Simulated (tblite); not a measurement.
Run report: C₇H₁₄BNSi, geometry relaxation (part 1 of 4)

The run: geometry relaxation of C₇H₁₄BNSi, SMILES CC#C[SiH2]CBNC1CC1. Method and program: GFN2-xTB geometry optimisation, gas phase (tblite 0.8.0).

It belongs to a series of runs on one base structure; here: H on Si replaced by propynyl.

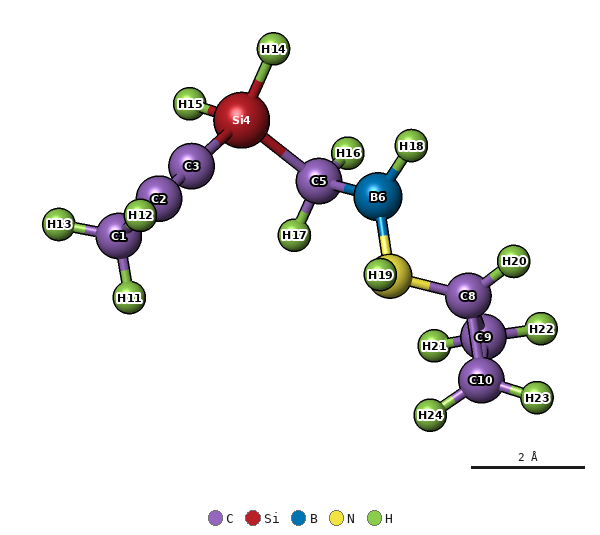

*The input geometry (ball-and-stick view, seen at a tilt; atoms are numbered from 1 in the order of the input).*

## Input
```
{"job": {"kind": "relax", "xc": "GFN2-xTB", "basis": "xTB"}, "charge": 0, "multiplicity": 1}
C      4.043800     1.861500    -0.262300
C      3.359700     0.606500     0.039100
C      2.819700    -0.440700     0.307800
Si     1.965700    -1.991000     0.680600
C      0.167900    -1.883600     0.199100
B     -0.557000    -0.746600     1.032000
N     -1.131700     0.478100     0.323700
C     -2.557600     0.543700     0.611300
C     -3.423600    -0.136200    -0.445500
C     -3.321100     1.381300    -0.402900
H      3.449700     2.411400    -1.031500
H      4.103200     2.477600     0.659900
H      5.049000     1.658100    -0.638000
H      2.068600    -2.269800     2.128600
H      2.602900    -3.083100    -0.055200
H     -0.333400    -2.852300     0.395600
H      0.106500    -1.643100    -0.887700
H     -0.621000    -0.845000     2.212000
H     -0.689100     1.319200     0.767200
H     -2.922100     0.605300     1.663400
H     -2.876900    -0.604800    -1.277800
H     -4.390700    -0.527900    -0.056800
H     -4.213500     1.897300     0.006500
H     -2.710700     1.803700    -1.230400
```

The first line tells a small driver script what to run in tblite; the rest is the geometry in Å.

Hardware: 1 CPU thread, shared host.

Run as:
```bash
OMP_NUM_THREADS=1 python <driver script> task.json out
```

## The program's output
```
step      E/eV     max force
  0    -759.02784    2.076
  1    -759.26358    1.475
  2    -759.29048    4.634
  3    -759.39785    0.819
  4    -759.41485    0.298
  5    -759.42773    0.239
  6    -759.44168    0.263
  7    -759.44734    0.202
  8    -759.45082    0.123
  9    -759.45219    0.119
 10    -759.45366    0.119
 11    -759.45533    0.108
 12    -759.45731    0.107
 13    -759.45953    0.107
 14    -759.46241    0.143
 15    -759.46657    0.203
 16    -759.47341    0.262
 17    -759.48511    0.468
 18    -759.49905    0.678
 19    -759.53791    0.978
 20    -759.58306    1.366
 21    -759.66563    1.347
 22    -759.79069    1.115
 23    -759.79225    2.291
 24    -759.88577    0.850
 25    -759.91626    0.515
 26    -759.96488    0.478
 27    -759.99976    0.561
 28    -760.02169    0.473
 29    -760.03658    0.473
 30    -760.05232    0.615
 31    -760.06741    0.398
 32    -760.08269    0.267
 33    -760.09461    0.246
 34    -760.10543    0.249
 35    -760.11581    0.255
 36    -760.12772    0.263
 37    -760.14153    0.258
 38    -760.15637    0.270
 39    -760.17065    0.287
 40    -760.18521    0.312
 41    -760.20259    0.301
 42    -760.22251    0.251
 43    -760.24149    0.293
 44    -760.25864    0.334
 45    -760.27712    0.335
 46    -760.29931    0.298
 47    -760.32382    0.348
 48    -760.34647    0.425
 49    -760.36365    0.370
 50    -760.37485    0.541
 51    -760.38304    0.415
 52    -760.39603    0.225
 53    -760.40699    0.389
 54    -760.41364    0.345
 55    -760.42420    0.234
 56    -760.43411    0.183
 57    -760.44349    0.230
 58    -760.45049    0.216
 59    -760.45588    0.206
 60    -760.46085    0.171
 61    -760.46608    0.174
 62    -760.47067    0.182
 63    -760.47541    0.174
 64    -760.47992    0.162
 65    -760.48391    0.228
 66    -760.48877    0.177
 67    -760.49368    0.146
 68    -760.49725    0.096
 69    -760.49908    0.098
 70    -760.50144    0.105
 71    -760.50445    0.141
 72    -760.50844    0.159
 73    -760.51227    0.138
 74    -760.51528    0.127
 75    -760.51762    0.104
 76    -760.51979    0.096
 77    -760.52179    0.090
 78    -760.52325    0.095
 79    -760.52448    0.092
 80    -760.52582    0.067
 81    -760.52742    0.096
 82    -760.52853    0.061
 83    -760.52926    0.058
 84    -760.52971    0.040
 85    -760.53007    0.040
 86    -760.53035    0.035
 87    -760.53057    0.029
 88    -760.53080    0.031
 89    -760.53104    0.040
 90    -760.53126    0.033
 91    -760.53142    0.021
 92    -760.53156    0.020
 93    -760.53171    0.024
 94    -760.53186    0.025
 95    -760.53199    0.020
 96    -760.53211    0.024
 97    -760.53224    0.027
 98    -760.53240    0.033
 99    -760.53256    0.025
100    -760.53268    0.023
101    -760.53277    0.021
102    -760.53287    0.027
103    -760.53297    0.024
104    -760.53308    0.027
105    -760.53320    0.028
106    -760.53335    0.041
107    -760.53350    0.107
108    -760.53369    0.036
109    -760.53385    0.041
110    -760.53400    0.026
111    -760.53416    0.041
112    -760.53451    0.058
113    -760.53493    0.062
114    -760.53536    0.055
115    -760.53571    0.039
116    -760.53610    0.046
117    -760.53659    0.059
118    -760.53720    0.074
119    -760.53783    0.068
120    -760.53847    0.046
121    -760.53934    0.078
122    -760.54062    0.097
123    -760.54213    0.078
124    -760.54332    0.053
125    -760.54410    0.054
126    -760.54475    0.064
127    -760.54532    0.107
128    -760.54658    0.113
129    -760.54855    0.101
130    -760.55041    0.123
131    -760.55188    0.080
132    -760.55301    0.083
133    -760.55402    0.062
134    -760.55486    0.061
135    -760.55567    0.081
136    -760.55654    0.062
137    -760.55744    0.102
138    -760.55836    0.081
139    -760.55942    0.079
140    -760.56084    0.076
141    -760.56220    0.060
142    -760.56359    0.069
143    -760.56466    0.073
144    -760.56472    0.095
145    -760.56591    0.056
146    -760.56652    0.052
147    -760.56841    0.059
148    -760.56948    0.079
149    -760.57072    0.122
150    -760.57213    0.092
151    -760.57370    0.059
152    -760.57454    0.068
153    -760.57541    0.063
154    -760.57584    0.085
155    -760.57679    0.073
156    -760.57762    0.065
157    -760.57921    0.069
158    -760.58050    0.106
159    -760.58216    0.101
160    -760.58418    0.101
161    -760.58577    0.115
162    -760.58660    0.151
163    -760.58888    0.093
164    -760.59124    0.084
165    -760.59442    0.112
166    -760.59604    0.147
167    -760.59816    0.079
168    -760.60004    0.158
169    -760.60114    0.140
170    -760.60209    0.195
171    -760.60445    0.115
172    -760.60544    0.149
173    -760.60658    0.083
174    -760.60710    0.123
175    -760.60759    0.071
176    -760.60806    0.075
177    -760.60847    0.054
178    -760.60881    0.045
179    -760.60919    0.058
180    -760.60941    0.040
181    -760.60958    0.032
182    -760.60973    0.035
183    -760.60992    0.048
184    -760.61017    0.041
185    -760.61048    0.039
186    -760.61077    0.043
187    -760.61111    0.055
188    -760.61147    0.057
189    -760.61186    0.045
190    -760.61223    0.051
191    -760.61254    0.070
192    -760.61282    0.059
193    -760.61310    0.040
194    -760.61338    0.034
195    -760.61360    0.027
196    -760.61375    0.027
197    -760.61386    0.024
198    -760.61398    0.020
199    -760.61410    0.026
200    -760.61422    0.027
201    -760.61433    0.022
202    -760.61445    0.021
203    -760.61454    0.019
204    -760.61462    0.014
205    -760.61467    0.016
206    -760.61473    0.015
207    -760.61479    0.013
208    -760.61486    0.015
209    -760.61493    0.018
210    -760.61499    0.015
211    -760.61505    0.017
212    -760.61512    0.022
213    -760.61521    0.027
214    -760.61533    0.026
215    -760.61545    0.028
216    -760.61557    0.029
217    -760.61569    0.031
218    -760.61584    0.038
219    -760.61602    0.032
220    -760.61620    0.025
221    -760.61637    0.025
222    -760.61653    0.032
223    -760.61672    0.041
224    -760.61692    0.035
225    -760.61712    0.026
226    -760.61731    0.036
227    -760.61750    0.045
228    -760.61770    0.042
229    -760.61787    0.026
230    -760.61798    0.027
231    -760.61807    0.028
232    -760.61815    0.023
233    -760.61821    0.014
234    -760.61825    0.010
```

## Trajectory as extended XYZ (Å, eV, eV/Å), 34 of the 235 frames kept, from step=0 to step=234
```
24
Properties=species:S:1:pos:R:3:forces:R:3 step=0 energy=-759.02784
C     4.0438    1.8615   -0.2623   -0.6770   0.1280   0.0730
C     3.3597    0.6065    0.0391    0.2290   0.2010   0.0020
C     2.8197   -0.4407    0.3078    0.5450   1.0960  -0.2780
Si    1.9657   -1.9910    0.6806    0.2840  -0.9300   0.6790
C     0.1679   -1.8836    0.1991   -1.5240   0.6580  -0.4990
B    -0.5570   -0.7466    1.0320    0.1050   0.2560  -0.7850
N    -1.1317    0.4781    0.3237    0.4920  -0.3060   1.9930
C    -2.5576    0.5437    0.6113   -0.2160   0.4080  -1.1500
C    -3.4236   -0.1362   -0.4455   -0.2180   0.6420   0.8410
C    -3.3211    1.3813   -0.4029   -0.0720  -0.4260   0.0910
H     3.4497    2.4114   -1.0315    0.5170  -0.3200   0.5330
H     4.1032    2.4776    0.6599    0.0040  -0.3250  -0.5720
H     5.0490    1.6581   -0.6380   -0.1590   0.0840   0.0390
H     2.0686   -2.2698    2.1286    0.0660   0.0300  -0.0710
H     2.6029   -3.0831   -0.0552    0.0900  -0.1300  -0.1180
H    -0.3334   -2.8523    0.3956    0.3880   0.4620  -0.2080
H     0.1065   -1.6431   -0.8877   -0.0620  -0.4210   0.6580
H    -0.6210   -0.8450    2.2120   -0.1490   0.0530  -0.1430
H    -0.6891    1.3192    0.7672   -0.3910  -0.7450  -0.6310
H    -2.9221    0.6053    1.6634    0.3750  -0.2800  -0.6780
H    -2.8769   -0.6048   -1.2778   -0.6820  -0.0090   0.7640
H    -4.3907   -0.5279   -0.0568    1.0050  -0.0990  -0.7530
H    -4.2135    1.8973    0.0065    0.8740  -0.0510  -0.7440
H    -2.7107    1.8037   -1.2304   -0.8260   0.0260   0.9550
24
Properties=species:S:1:pos:R:3:forces:R:3 step=7 energy=-759.44734
C     4.0328    1.8625   -0.2615    0.0190   0.0730  -0.0110
C     3.3724    0.6145    0.0440   -0.0420  -0.0820   0.0210
C     2.8254   -0.4284    0.3056    0.1010   0.1720  -0.0290
Si    1.9665   -2.0073    0.6973    0.0880  -0.1140   0.0780
C     0.1362   -1.8478    0.1883   -0.1020  -0.0120  -0.0430
B    -0.5563   -0.7447    1.0361    0.0340   0.0140  -0.0970
N    -1.1250    0.4548    0.4053    0.0440   0.0130  -0.0110
C    -2.5454    0.5634    0.5883   -0.0500   0.0200  -0.0320
C    -3.4226   -0.1178   -0.4161   -0.0360   0.0400  -0.0860
C    -3.3209    1.3786   -0.3995   -0.0410  -0.0030  -0.0490
H     3.4704    2.4120   -1.0185    0.0170  -0.0350   0.0340
H     4.1046    2.4748    0.6389    0.0000  -0.0150  -0.0320
H     5.0380    1.6699   -0.6381   -0.0160   0.0060   0.0040
H     2.0815   -2.2737    2.1432    0.0260   0.0020  -0.0800
H     2.6058   -3.0956   -0.0658   -0.0430   0.0270   0.0230
H    -0.3124   -2.8230    0.3825    0.0240  -0.0010   0.0480
H     0.0811   -1.6758   -0.8866   -0.0380   0.0290   0.0430
H    -0.6365   -0.8607    2.2087   -0.0640  -0.1280   0.1220
H    -0.6865    1.3086    0.7355    0.0600   0.0000  -0.0600
H    -2.9032    0.5752    1.6184   -0.0540  -0.0170   0.1310
H    -2.9323   -0.6326   -1.2238    0.0570  -0.0590  -0.0430
H    -4.3465   -0.5754   -0.0993    0.0030  -0.0260   0.0810
H    -4.1728    1.9405   -0.0492    0.0140   0.0620   0.0100
H    -2.7658    1.8479   -1.1950    0.0000   0.0340  -0.0220
24
Properties=species:S:1:pos:R:3:forces:R:3 step=14 energy=-759.46241
C     4.0388    1.8712   -0.2624    0.0000   0.0270  -0.0060
C     3.3812    0.6230    0.0458   -0.0130  -0.0590   0.0280
C     2.8395   -0.4205    0.3125    0.0160   0.0460  -0.0290
Si    1.9727   -2.0007    0.6912    0.0410  -0.0920   0.0490
C     0.1342   -1.8459    0.1971    0.0010   0.0180  -0.0120
B    -0.5650   -0.7499    1.0476   -0.0660  -0.0780  -0.0420
N    -1.1325    0.4505    0.4189    0.1010  -0.0360  -0.0310
C    -2.5533    0.5745    0.5865    0.0770  -0.0050   0.0280
C    -3.4228   -0.1117   -0.4260    0.0090   0.0030   0.0790
C    -3.3281    1.3846   -0.4092    0.0690   0.0310   0.0520
H     3.4689    2.4111   -1.0191    0.0250   0.0150   0.0070
H     4.1094    2.4843    0.6366    0.0100   0.0090  -0.0240
H     5.0423    1.6771   -0.6412   -0.0020   0.0250  -0.0020
H     2.1051   -2.2807    2.1321    0.0080   0.0190  -0.0500
H     2.5931   -3.1014   -0.0686   -0.0160   0.0440  -0.0090
H    -0.3015   -2.8252    0.4087    0.0270   0.0630  -0.0190
H     0.0577   -1.6675   -0.8750    0.0200  -0.0420   0.0260
H    -0.6841   -0.9314    2.2114   -0.1240   0.0030   0.0720
H    -0.6594    1.3069    0.6862   -0.0310  -0.0120  -0.0680
H    -2.9192    0.5668    1.6168   -0.0500   0.0520   0.0390
H    -2.9245   -0.6420   -1.2226   -0.0280   0.0510   0.0060
H    -4.3282   -0.5805   -0.0745   -0.0660  -0.0110  -0.0510
H    -4.1653    1.9670   -0.0537   -0.0370  -0.0530  -0.0140
H    -2.7708    1.8602   -1.2001    0.0250  -0.0180  -0.0300
24
Properties=species:S:1:pos:R:3:forces:R:3 step=21 energy=-759.66563
C     4.0727    1.9198   -0.2661    0.0680  -0.0490   0.0080
C     3.4584    0.6606    0.0770   -0.0200   0.1450  -0.1620
C     2.8999   -0.3837    0.2878   -0.1650  -0.5780   0.1510
Si    2.0797   -2.0091    0.6824   -0.6880   0.8480  -0.7880
C     0.2012   -1.8255    0.3208    0.1710  -0.2360  -0.0710
B    -0.7489   -0.8656    1.1376    0.2940  -0.5530   0.3250
N    -1.1115    0.3879    0.6601   -1.0680   0.5670   0.0360
C    -2.5250    0.6378    0.6865   -0.5430   0.0860   0.1080
C    -3.4167   -0.0431   -0.3528    0.1810  -1.1310   0.2060
C    -3.2368    1.4109   -0.3715   -0.2880   0.5740  -0.0170
H     3.5057    2.4431   -1.0138   -0.4540   0.1510  -0.4060
H     4.1590    2.5684    0.5851   -0.0290   0.2240   0.5960
H     5.0616    1.7736   -0.6632    0.5060  -0.2460  -0.1640
H     2.2670   -2.2923    2.0667    0.2190  -0.2160   0.8520
H     2.5499   -3.0825   -0.1871    0.2580  -0.1130  -0.1080
H    -0.2042   -2.8195    0.5018    0.0350  -0.2550   0.0650
H     0.0646   -1.6853   -0.7666    0.1800   0.2560   0.4140
H    -1.3731   -1.2399    2.1079    0.3260  -0.0050  -0.6550
H    -0.5931    1.0675    0.1295    0.1500  -0.3530  -0.3310
H    -2.9775    0.7285    1.6869    0.3460  -0.1550  -0.3390
H    -2.9303   -0.5140   -1.1850    0.2270  -0.6210   0.0790
H    -4.3603   -0.5087   -0.0781    0.2650   0.2200   0.0380
H    -4.1331    1.9008   -0.0767   -0.1690   1.0080   0.1710
H    -2.7207    1.7902   -1.2302    0.1980   0.4310  -0.0100
24
Properties=species:S:1:pos:R:3:forces:R:3 step=28 energy=-760.02169
C     4.0878    1.9416   -0.2730   -0.0660  -0.1490   0.0150
C     3.4591    0.6740    0.0541   -0.0160  -0.0200  -0.0180
C     2.9225   -0.3824    0.2828   -0.0510  -0.0260   0.0290
Si    2.0645   -1.9794    0.6821    0.1370   0.1780  -0.0110
C     0.1988   -1.8382    0.3638    0.0640  -0.0260  -0.0660
B    -0.7800   -0.8823    1.1413    0.0010  -0.0730   0.0020
N    -1.1489    0.4014    0.7002   -0.3060  -0.3060  -0.1920
C    -2.5623    0.6618    0.6875   -0.0890   0.0510  -0.0110
C    -3.4060   -0.0584   -0.3388   -0.1760   0.1590  -0.1360
C    -3.2734    1.4367   -0.3792    0.1740   0.0910   0.0560
H     3.4842    2.4477   -1.0293    0.0940   0.0410   0.0410
H     4.1589    2.5752    0.6145   -0.0150  -0.0830  -0.0840
H     5.0907    1.7652   -0.6696   -0.0890   0.0470   0.0340
H     2.3213   -2.3050    2.0874    0.0550  -0.0200   0.0740
H     2.5823   -3.0509   -0.2033    0.0330   0.1500   0.0930
H    -0.1752   -2.8538    0.5158   -0.0190  -0.0070  -0.0140
H     0.0940   -1.6411   -0.7052    0.0200   0.0560  -0.0600
H    -1.4577   -1.3132    1.9995    0.0510  -0.0630   0.1020
H    -0.6314    0.8864   -0.0136    0.0350   0.0370  -0.1980
H    -2.9739    0.7322    1.6859   -0.0390  -0.0300   0.0880
H    -2.8941   -0.6039   -1.1226    0.0100   0.0020   0.1880
H    -4.3548   -0.4922   -0.0688   -0.0120  -0.0080   0.1070
H    -4.1206    2.0455   -0.0806    0.1750  -0.0870  -0.0650
H    -2.6976    1.8528   -1.1922    0.0290   0.0870   0.0250
```

Run time: the GFN2-xTB geometry optimisation behind this (24 atoms in its input) needed 4.3 s (wall time) on one thread of Arm Neoverse N1, with a peak memory of 0.19 GiB. The machine was shared with other jobs, which can slow a run.
